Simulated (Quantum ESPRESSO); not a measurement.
# SrZrO3, cubic perovskite type, strained in the (001) plane, stepped through biaxial strain in the plane, part 4 of 8

Aim: how the results for SrZrO3, cubic perovskite type, strained in the (001) plane change with biaxial strain in the plane.

Quantum ESPRESSO 7.5; plane-wave DFT, PBE, GBRV ultrasoft pseudopotentials.

So far. Step 2 (Variable-cell relaxation of the reference):  The last row is no step: it is a fresh SCF in the final cell with a new plane-wave basis, +1 meV from the row before. Step 3 (Variable-cell relaxation, -4 %):  The last row is no step: it is a fresh SCF in the final cell with a new plane-wave basis, -2 meV from the row before.

The structure was built from a prototype and need not be the compound's stable phase.

## 5. Complex bands with pwcond.x, -4 %

Level of this step: complex band structure by pwcond; plane-wave DFT, PBE, GBRV ultrasoft pseudopotentials (Quantum ESPRESSO).

pwcond with ikind = 0 solves for the decaying states at each energy.

m0.cbs.in

```
&inputcond
  outdir = './out'
  prefixl = 'm0.scf'
  band_file = 'm0.cbs'
  ikind = 0
  ewind = 4.0
  epsproj = 1e-05
  nz1 = 7
  energy0 = 5.55
  denergy = -0.15
/
3
  0.00000000 0.00000000 1.00000000
  0.50000000 0.00000000 1.00000000
  0.50000000 0.50000000 1.00000000
45
```

The run is started by

```console
OMP_NUM_THREADS=1 mpirun -n 4 pwcond.x -in m0.cbs.in > m0.cbs.out
```

The log of the run:

```text
[banner, memory and clock lines left out]
Program PWCOND v.7.5 starts

          URL

     ./out/m0.scf.save/

     IMPORTANT: XC functional enforced from input :
     Exchange-correlation= PBE
                           (   1   4   3   4   0   0   0)
     Any further DFT definition will be discarded
     Please, verify this is what you really want

     Check: negative core charge=   -0.000003

     negative rho (up, down):  1.305E-01 0.000E+00
     Reading collected, re-writing distributed wavefunctions

===== INPUT FILE containing the left lead =====

     GEOMETRY:

     lattice parameter (alat)  =       7.5676  a.u.
     the volume                =     461.0716 (a.u.)^3
     the cross section         =      57.2686 (a.u.)^2
     l of the unit cell        =       1.0639 (alat)
     number of atoms/cell      =            5
     number of atomic types    =            3

     crystal axes: (cart. coord. in units of alat)
               a(1) = (  1.0000  0.0000  0.0000 )
               a(2) = (  0.0000  1.0000  0.0000 )
               a(3) = (  0.0000  0.0000  1.0639 )

   Cartesian axes

     site n.     atom                  positions (alat units)
          1        Sr     tau(  1)=(  0.0000  0.0000  1.0639  )
          2        O      tau(  2)=(  0.5000  0.5000  1.0639  )
          3        Zr     tau(  3)=(  0.5000  0.5000  0.5319  )
          4        O      tau(  4)=(  0.5000  0.0000  0.5319  )
          5        O      tau(  5)=(  0.0000  0.5000  0.5319  )

     nr1s                      =           32
     nr2s                      =           32
     nr3s                      =           36
     nr1sx                     =           32
     nr2sx                     =           32
     nr3sx                     =           36
     nr1                       =           36
     nr2                       =           36
     nr3                       =           40
     nr1x                      =           36
     nr2x                      =           36
     nr3x                      =           40

 _______________________________
  Radii of nonlocal spheres:

     type       ibeta     ang. mom.          radius (alat units)
       Sr         1         0                    0.2249
       Sr         2         0                    0.2249
       Sr         3         1                    0.2249
       Sr         4         1                    0.2249
       Sr         5         2                    0.2249
       Sr         6         2                    0.2249
       O          1         0                    0.1656
       O          2         0                    0.1656
       O          3         1                    0.1656
       O          4         1                    0.1656
       O          5         2                    0.1656
       Zr         1         0                    0.2949
       Zr         2         0                    0.2949
       Zr         3         1                    0.2949
       Zr         4         1                    0.2949
       Zr         5         2                    0.2949
       Zr         6         2                    0.2949
----- General information -----

----- Complex band structure calculation -----

     nrx                       =           32
     nry                       =           32
     nz1                       =            7

     energy0               =         5.5E+00
     denergy               =        -1.5E-01
     nenergy               =         45
     ecut2d                =         4.0E+01
     ewind                 =         4.0E+00
     epsproj               =         1.0E-05

     number of k_|| points=    3
                       cryst. coord.
        k(    1) = (   0.0000000   0.0000000), wk =   0.3333333
        k(    2) = (   0.5000000   0.0000000), wk =   0.3333333
        k(    3) = (   0.5000000   0.5000000), wk =   0.3333333
----- Information about left lead -----

     nocros                   =           31
     noins                    =           44
     norb                     =          106
     norbf                    =          106
     nrz                      =           36

      iorb      type   ibeta   ang. mom.   m       position (alat)
        1        1       1        0        1   taunew(   1)=(  0.0000  0.0000  0.0000)
        2        1       2        0        1   taunew(   2)=(  0.0000  0.0000  0.0000)
        3        1       3        1        1   taunew(   3)=(  0.0000  0.0000  0.0000)
        4        1       3        1        2   taunew(   4)=(  0.0000  0.0000  0.0000)
        5        1       3        1        3   taunew(   5)=(  0.0000  0.0000  0.0000)
        6        1       4        1        1   taunew(   6)=(  0.0000  0.0000  0.0000)
        7        1       4        1        2   taunew(   7)=(  0.0000  0.0000  0.0000)
        8        1       4        1        3   taunew(   8)=(  0.0000  0.0000  0.0000)
        9        1       5        2        1   taunew(   9)=(  0.0000  0.0000  0.0000)
       10        1       5        2        2   taunew(  10)=(  0.0000  0.0000  0.0000)
       11        1       5        2        3   taunew(  11)=(  0.0000  0.0000  0.0000)
       12        1       5        2        4   taunew(  12)=(  0.0000  0.0000  0.0000)
       13        1       5        2        5   taunew(  13)=(  0.0000  0.0000  0.0000)
       14        1       6        2        1   taunew(  14)=(  0.0000  0.0000  0.0000)
       15        1       6        2        2   taunew(  15)=(  0.0000  0.0000  0.0000)
       16        1       6        2        3   taunew(  16)=(  0.0000  0.0000  0.0000)
       17        1       6        2        4   taunew(  17)=(  0.0000  0.0000  0.0000)
       18        1       6        2        5   taunew(  18)=(  0.0000  0.0000  0.0000)
       19        2       1        0        1   taunew(  19)=(  0.5000  0.5000  0.0000)
       20        2       2        0        1   taunew(  20)=(  0.5000  0.5000  0.0000)
       21        2       3        1        1   taunew(  21)=(  0.5000  0.5000  0.0000)
       22        2       3        1        2   taunew(  22)=(  0.5000  0.5000  0.0000)
       23        2       3        1        3   taunew(  23)=(  0.5000  0.5000  0.0000)
       24        2       4        1        1   taunew(  24)=(  0.5000  0.5000  0.0000)
       25        2       4        1        2   taunew(  25)=(  0.5000  0.5000  0.0000)
       26        2       4        1        3   taunew(  26)=(  0.5000  0.5000  0.0000)
       27        2       5        2        1   taunew(  27)=(  0.5000  0.5000  0.0000)
       28        2       5        2        2   taunew(  28)=(  0.5000  0.5000  0.0000)
       29        2       5        2        3   taunew(  29)=(  0.5000  0.5000  0.0000)
[...]
42        3       5        2        3   taunew(  42)=(  0.5000  0.5000  0.5319)
       43        3       5        2        4   taunew(  43)=(  0.5000  0.5000  0.5319)
       44        3       5        2        5   taunew(  44)=(  0.5000  0.5000  0.5319)
       45        3       6        2        1   taunew(  45)=(  0.5000  0.5000  0.5319)
       46        3       6        2        2   taunew(  46)=(  0.5000  0.5000  0.5319)
       47        3       6        2        3   taunew(  47)=(  0.5000  0.5000  0.5319)
       48        3       6        2        4   taunew(  48)=(  0.5000  0.5000  0.5319)
       49        3       6        2        5   taunew(  49)=(  0.5000  0.5000  0.5319)
       50        2       1        0        1   taunew(  50)=(  0.5000  0.0000  0.5319)
       51        2       2        0        1   taunew(  51)=(  0.5000  0.0000  0.5319)
       52        2       3        1        1   taunew(  52)=(  0.5000  0.0000  0.5319)
       53        2       3        1        2   taunew(  53)=(  0.5000  0.0000  0.5319)
       54        2       3        1        3   taunew(  54)=(  0.5000  0.0000  0.5319)
       55        2       4        1        1   taunew(  55)=(  0.5000  0.0000  0.5319)
       56        2       4        1        2   taunew(  56)=(  0.5000  0.0000  0.5319)
       57        2       4        1        3   taunew(  57)=(  0.5000  0.0000  0.5319)
       58        2       5        2        1   taunew(  58)=(  0.5000  0.0000  0.5319)
       59        2       5        2        2   taunew(  59)=(  0.5000  0.0000  0.5319)
       60        2       5        2        3   taunew(  60)=(  0.5000  0.0000  0.5319)
       61        2       5        2        4   taunew(  61)=(  0.5000  0.0000  0.5319)
       62        2       5        2        5   taunew(  62)=(  0.5000  0.0000  0.5319)
       63        2       1        0        1   taunew(  63)=(  0.0000  0.5000  0.5319)
       64        2       2        0        1   taunew(  64)=(  0.0000  0.5000  0.5319)
       65        2       3        1        1   taunew(  65)=(  0.0000  0.5000  0.5319)
       66        2       3        1        2   taunew(  66)=(  0.0000  0.5000  0.5319)
       67        2       3        1        3   taunew(  67)=(  0.0000  0.5000  0.5319)
       68        2       4        1        1   taunew(  68)=(  0.0000  0.5000  0.5319)
       69        2       4        1        2   taunew(  69)=(  0.0000  0.5000  0.5319)
       70        2       4        1        3   taunew(  70)=(  0.0000  0.5000  0.5319)
       71        2       5        2        1   taunew(  71)=(  0.0000  0.5000  0.5319)
       72        2       5        2        2   taunew(  72)=(  0.0000  0.5000  0.5319)
       73        2       5        2        3   taunew(  73)=(  0.0000  0.5000  0.5319)
       74        2       5        2        4   taunew(  74)=(  0.0000  0.5000  0.5319)
       75        2       5        2        5   taunew(  75)=(  0.0000  0.5000  0.5319)
       76        1       1        0        1   taunew(  76)=(  0.0000  0.0000  1.0639)
       77        1       2        0        1   taunew(  77)=(  0.0000  0.0000  1.0639)
       78        1       3        1        1   taunew(  78)=(  0.0000  0.0000  1.0639)
       79        1       3        1        2   taunew(  79)=(  0.0000  0.0000  1.0639)
       80        1       3        1        3   taunew(  80)=(  0.0000  0.0000  1.0639)
       81        1       4        1        1   taunew(  81)=(  0.0000  0.0000  1.0639)
       82        1       4        1        2   taunew(  82)=(  0.0000  0.0000  1.0639)
       83        1       4        1        3   taunew(  83)=(  0.0000  0.0000  1.0639)
       84        1       5        2        1   taunew(  84)=(  0.0000  0.0000  1.0639)
       85        1       5        2        2   taunew(  85)=(  0.0000  0.0000  1.0639)
       86        1       5        2        3   taunew(  86)=(  0.0000  0.0000  1.0639)
       87        1       5        2        4   taunew(  87)=(  0.0000  0.0000  1.0639)
       88        1       5        2        5   taunew(  88)=(  0.0000  0.0000  1.0639)
       89        1       6        2        1   taunew(  89)=(  0.0000  0.0000  1.0639)
       90        1       6        2        2   taunew(  90)=(  0.0000  0.0000  1.0639)
       91        1       6        2        3   taunew(  91)=(  0.0000  0.0000  1.0639)
       92        1       6        2        4   taunew(  92)=(  0.0000  0.0000  1.0639)
       93        1       6        2        5   taunew(  93)=(  0.0000  0.0000  1.0639)
       94        2       1        0        1   taunew(  94)=(  0.5000  0.5000  1.0639)
       95        2       2        0        1   taunew(  95)=(  0.5000  0.5000  1.0639)
       96        2       3        1        1   taunew(  96)=(  0.5000  0.5000  1.0639)
       97        2       3        1        2   taunew(  97)=(  0.5000  0.5000  1.0639)
       98        2       3        1        3   taunew(  98)=(  0.5000  0.5000  1.0639)
       99        2       4        1        1   taunew(  99)=(  0.5000  0.5000  1.0639)
      100        2       4        1        2   taunew( 100)=(  0.5000  0.5000  1.0639)
      101        2       4        1        3   taunew( 101)=(  0.5000  0.5000  1.0639)
      102        2       5        2        1   taunew( 102)=(  0.5000  0.5000  1.0639)
      103        2       5        2        2   taunew( 103)=(  0.5000  0.5000  1.0639)
      104        2       5        2        3   taunew( 104)=(  0.5000  0.5000  1.0639)
      105        2       5        2        4   taunew( 105)=(  0.5000  0.5000  1.0639)
      106        2       5        2        5   taunew( 106)=(  0.5000  0.5000  1.0639)
 ngper, shell number =          185          28
 ngper, n2d =          185         134
---  E-Ef =    5.5500000  k =    0.0000000   0.0000000
---  ie =          1  ik =          1
 Nchannels of the left tip =            5
 Right moving states:
   k1(2pi/a)   k2(2pi/a)   E-Ef (eV)
   0.1523493   0.0000000   5.5500000
   0.2284237   0.0000000   5.5500000
   0.2710723   0.0000000   5.5500000
   0.4511900  -0.0000000   5.5500000
   0.4511900  -0.0000000   5.5500000
 Left moving states:
   k1(2pi/a)   k2(2pi/a)   E-Ef (eV)
  -0.1523493   0.0000000   5.5500000
  -0.2284237   0.0000000   5.5500000
  -0.2710723   0.0000000   5.5500000
  -0.4511900  -0.0000000   5.5500000
  -0.4511900  -0.0000000   5.5500000

---  E-Ef =    5.4000000  k =    0.0000000   0.0000000
---  ie =          2  ik =          1
 Nchannels of the left tip =            5
 Right moving states:
   k1(2pi/a)   k2(2pi/a)   E-Ef (eV)
   0.1135493   0.0000000   5.4000000
   0.1948492   0.0000000   5.4000000
   0.2374004   0.0000000   5.4000000
   0.4104783  -0.0000000   5.4000000
   0.4104783  -0.0000000   5.4000000
 Left moving states:
   k1(2pi/a)   k2(2pi/a)   E-Ef (eV)
  -0.1135493   0.0000000   5.4000000
  -0.1948491   0.0000000   5.4000000
  -0.2374004   0.0000000   5.4000000
  -0.4104783  -0.0000000   5.4000000
  -0.4104783  -0.0000000   5.4000000
[... further energies and points left out ...]
---  E-Ef =   -0.9000000  k =    0.5000000   0.5000000
---  ie =         44  ik =          3
 Nchannels of the left tip =            2
 Right moving states:
   k1(2pi/a)   k2(2pi/a)   E-Ef (eV)
   0.1981886  -0.0000000  -0.9000000
   0.1981886  -0.0000000  -0.9000000
 Left moving states:
   k1(2pi/a)   k2(2pi/a)   E-Ef (eV)
  -0.1981886  -0.0000000  -0.9000000
  -0.1981886  -0.0000000  -0.9000000

---  E-Ef =   -1.0500000  k =    0.5000000   0.5000000
---  ie =         45  ik =          3
 Nchannels of the left tip =            3
 Right moving states:
   k1(2pi/a)   k2(2pi/a)   E-Ef (eV)
  -0.0668969   0.0000000  -1.0500000
   0.1566740  -0.0000000  -1.0500000
   0.1566740  -0.0000000  -1.0500000
 Left moving states:
   k1(2pi/a)   k2(2pi/a)   E-Ef (eV)
   0.0668969   0.0000000  -1.0500000
  -0.1566740  -0.0000000  -1.0500000
  -0.1566740  -0.0000000  -1.0500000

Note: The following floating-point exceptions are signalling: IEEE_UNDERFLOW_FLAG
Note: The following floating-point exceptions are signalling: IEEE_UNDERFLOW_FLAG
Note: The following floating-point exceptions are signalling: IEEE_UNDERFLOW_FLAG
Note: The following floating-point exceptions are signalling: IEEE_UNDERFLOW_FLAG
```

The job ended after 2.3 min (4 MPI ranks of Arm Neoverse V1, shared host; peak memory 0.29 GiB).

K across = (0, 0) in the cell's reciprocal vectors; values within 0.0025 1/Å of each other count once, columns are sorted by size at each energy, a dash where no further value was kept. Table of Im kz of the slowest decaying states by energy, zero at the highest filled level of the SCF mesh:

```
energy (eV)  decay 1 (Å⁻¹)  decay 2 (Å⁻¹)  decay 3 (Å⁻¹)
     -1.050          0.052          0.264          0.431
     -0.450          0.381          0.422          0.488
      0.000          0.158          0.283          0.472
      0.450          0.213          0.346          0.499
      1.050          0.255          0.358          0.512
      1.500          0.275          0.346           0.51
      1.950          0.287          0.319            0.5
      2.550          0.256          0.291          0.472
      3.000          0.171          0.285           0.44
      3.450          0.269          0.283          0.396
      4.050          0.221          0.229          0.309
      4.500          0.142          0.195          0.342
      4.950           0.22          0.375          0.464
      5.550          0.336          0.474          0.697
```

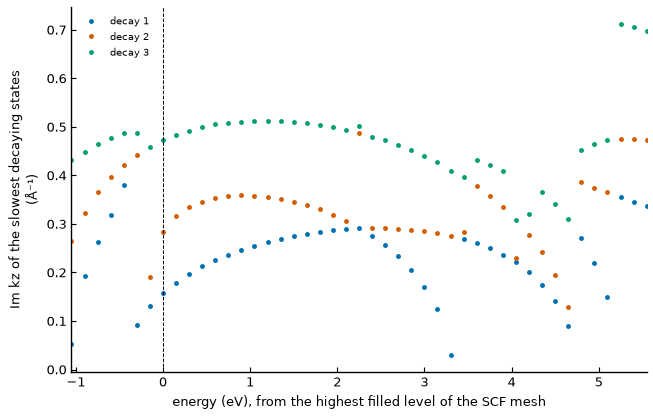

Im kz of the slowest decaying states against energy.

K across = (1/2, 0) in the cell's reciprocal vectors; values within 0.0025 1/Å of each other count once, columns are sorted by size at each energy, a dash where no further value was kept. The Im kz of the slowest decaying states by energy, zero at the highest filled level of the SCF mesh:

```
energy (eV)  decay 1 (Å⁻¹)  decay 2 (Å⁻¹)  decay 3 (Å⁻¹)
     -1.050          0.456          0.555          0.615
     -0.450          0.096          0.585          0.669
      0.000          0.191          0.266          0.321
      0.450          0.241          0.387          0.469
      1.050          0.283          0.407          0.654
      1.500          0.304          0.401          0.659
      1.950          0.319          0.383          0.656
      2.550          0.332          0.339          0.643
      3.000          0.287          0.336          0.625
      3.450          0.205          0.337          0.603
      4.050          0.332          0.562          0.624
      4.500          0.324          0.521          0.595
      4.950          0.313          0.469          0.562
      5.550          0.289          0.367          0.513
```

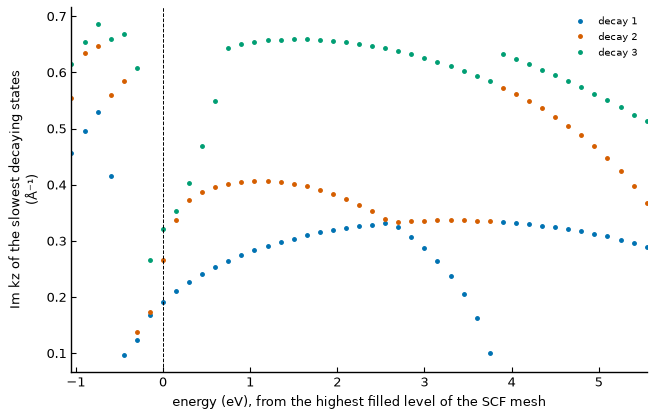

Im kz of the slowest decaying states against energy.

K across = (1/2, 1/2) in the cell's reciprocal vectors; values within 0.0025 1/Å of each other count once, columns are sorted by size at each energy, a dash where no further value was kept. Im kz of the slowest decaying states against energy, zero at the highest filled level of the SCF mesh:

```
energy (eV)  decay 1 (Å⁻¹)  decay 2 (Å⁻¹)  decay 3 (Å⁻¹)
     -1.050          0.649           1.08           1.12
     -0.450          0.172          0.672          0.871
      0.000          0.169          0.231          0.685
      0.450           0.27           0.32          0.693
      1.050          0.306          0.419          0.699
      1.500          0.324          0.464            0.7
      1.950          0.338          0.492          0.699
      2.550           0.35          0.511          0.692
      3.000          0.354          0.513          0.684
      3.450          0.355          0.505          0.672
      4.050          0.351          0.479          0.652
      4.500          0.343          0.447          0.634
      4.950          0.332            0.4          0.611
      5.550          0.299          0.307          0.561
```

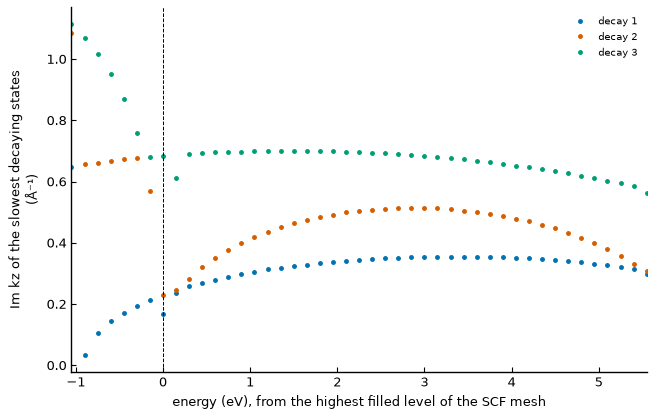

Im kz of the slowest decaying states against energy.

(Part 4 of 8 ends here.)

[Logs are printed without paths, hosts, clocks, repeated set-up lines and the standing remarks that a program may print on its own settings, such as how far it seeks lower states.]

[Hosts, paths, dates, database ids (printed as entryN), source tags and the programs' standing remarks are cut or masked in the printed files.]

[Maps of the electrostatic potential energy from the unnamed code leave out the sawtooth potential of an applied field or a dipole correction, so their vacuum need not be flat; planar profiles and work functions include it.]
